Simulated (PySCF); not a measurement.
**WSF₄: single-point calculation**

WSF₄, computed with RKS-based PBE0, W def2-SVP with ECP60, S def2-SVP, F def2-SVP; non-relativistic Hamiltonian with a scalar-relativistic core potential; density fitting (PySCF 2.14.0).

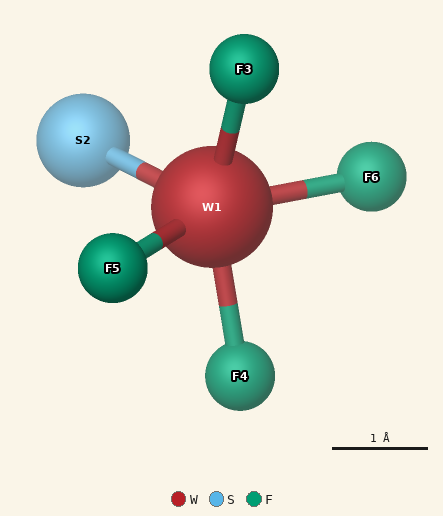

Figure 1. The structure as given in the input (ball-and-stick view, seen at a tilt; atoms are numbered from 1 in the order of the input). Sticks mark near contacts.

### Key numbers

| quantity | value |
| --- | --- |
| outcome | converged |
| SCF energy | −863.933820 hartree |
| hardware | 2 threads of Arm Neoverse N1, 54 GiB of memory available, shared host |
| wall time | 14 s (CPU time 25 s) |
| peak memory | 0.44 GiB |

### Input
```python
from pyscf import gto, scf, dft
mol = gto.M(atom='''
W      0.051106     0.088520    -0.000000
S     -0.996465    -1.725958     0.000000
F      0.295846     0.512429     1.787948
F      0.295846     0.512429    -1.787948
F      1.844261    -0.381534     0.000000
F     -1.252570     1.406391    -0.000000''',
    basis={'W': 'def2-SVP', 'S': 'def2-SVP', 'F': 'def2-SVP'},
    ecp={'W': 'def2-SVP'},
    charge=0, spin=0)
mf = dft.RKS(mol, xc='PBE0')
mf.grids.atom_grid = (50, 194)
aux = {'W': 'def2-universal-JKFIT', 'S': 'def2-universal-JKFIT', 'F': 'def2-universal-JKFIT'}
mf = mf.density_fit(auxbasis=aux)
mf.conv_tol = 1e-08
mf.diis_space = 10
mf.max_cycle = 60
mf.init_guess = 'minao'
mf.verbose = 4
mf.kernel()
```

The script is an equivalent of the set-up of the self-consistent field. The run itself was carried out by a driver, which started from the orbitals of the step before it where there was one and computed the further properties.

Command:
```bash
OMP_NUM_THREADS=2 python axn.py task.json out
```

### What the program printed
```
init E= -851.395450528312
  HOMO = -0.527816825092573  LUMO = -0.336010802985162  gap/eV = 5.21931
cycle= 1 E= -863.59868437049  delta_E= -12.2  |g|= 1.35  |ddm|= 7.27
  HOMO = -0.315575537036781  LUMO = -0.2310115479117  gap/eV = 2.30110
cycle= 2 E= -861.489349716316  delta_E= 2.11  |g|= 3.65  |ddm|= 3.24
  HOMO = -0.330626388118348  LUMO = -0.0924261281128937  gap/eV = 6.48176
cycle= 3 E= -863.888492545134  delta_E= -2.4  |g|= 0.416  |ddm|= 2.62
  HOMO = -0.337989794201186  LUMO = -0.162914347463897  gap/eV = 4.76405
cycle= 4 E= -863.903625627486  delta_E= -0.0151  |g|= 0.321  |ddm|= 0.71
  HOMO = -0.359886471128706  LUMO = -0.148451118609441  gap/eV = 5.75345
cycle= 5 E= -863.932787416502  delta_E= -0.0292  |g|= 0.0635  |ddm|= 0.383
  HOMO = -0.351680151118056  LUMO = -0.143843806023799  gap/eV = 5.65552
cycle= 6 E= -863.933803609218  delta_E= -0.00102  |g|= 0.00734  |ddm|= 0.0602
  HOMO = -0.351119526094214  LUMO = -0.143642268558736  gap/eV = 5.64574
cycle= 7 E= -863.93381896909  delta_E= -1.54e-05  |g|= 0.00155  |ddm|= 0.011
  HOMO = -0.351319113815002  LUMO = -0.143750256011523  gap/eV = 5.64824
cycle= 8 E= -863.933819728244  delta_E= -7.59e-07  |g|= 0.000294  |ddm|= 0.00205
  HOMO = -0.351331311396633  LUMO = -0.143767301049206  gap/eV = 5.64810
cycle= 9 E= -863.933819736578  delta_E= -8.33e-09  |g|= 0.000238  |ddm|= 0.000337
  HOMO = -0.351334790974732  LUMO = -0.143771269812895  gap/eV = 5.64809
cycle= 10 E= -863.933819746489  delta_E= -9.91e-09  |g|= 4.83e-05  |ddm|= 0.00016
  HOMO = -0.35132979463207  LUMO = -0.143784236909374  gap/eV = 5.64760
```

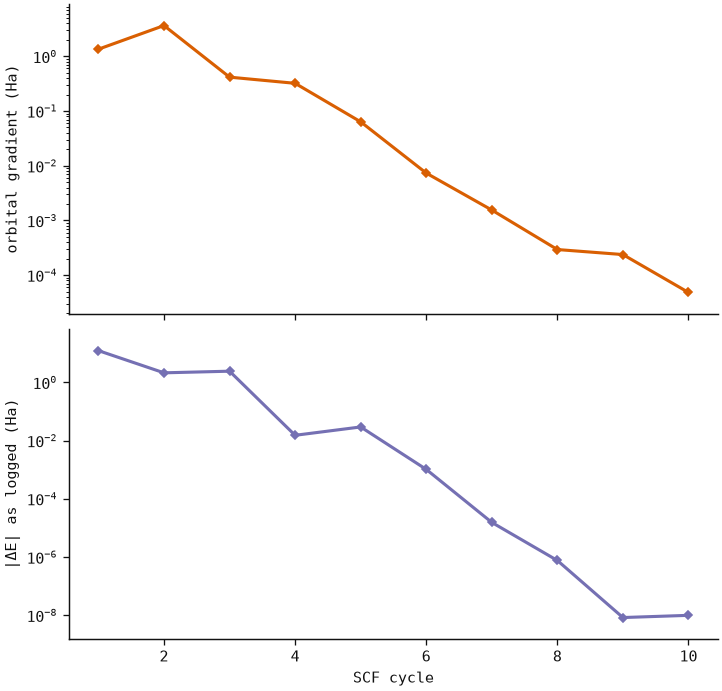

Figure 2. Convergence of the self-consistent field: orbital gradient and size of the energy change against the SCF cycle. The residual comes down, with one marked jump up, by a factor of about 2.5, at step 2.

```
Extra cycle  E= -863.933819741597  delta_E= 4.89e-09  |g|= 0.000143  |ddm|= 0.000186
converged SCF energy = -863.933819741597
```
